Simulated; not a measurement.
# Layer-resolved density of states of Pb(110)

The density of states of Pb(110), projected onto the atoms of each layer (PBE, 8 × 12 k-points in the plane). Symbols along the top name the layers, the dashed line is the Fermi level. The brightest or darkest 1 % of values share one colour.

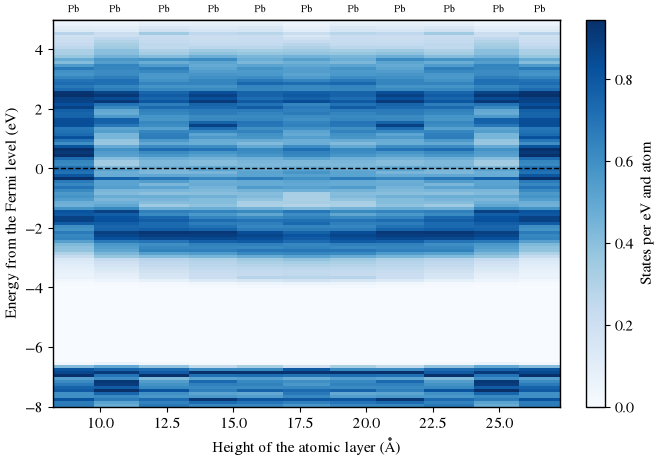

Within 1 eV of the Fermi level the lowest layer holds 0.74 states per eV and atom, the topmost 0.74 and the middle one 0.51. Spin–orbit coupling is left out.

Values given without a source come from calculations.

Measured cost: 3.1 min on 4 threads of Intel Xeon Platinum 8488C (Sapphire Rapids), shared host (SCF, bands and DOS, PBE, Pb, 11 atoms, k-mesh 8×12×1, cutoff 420 eV).
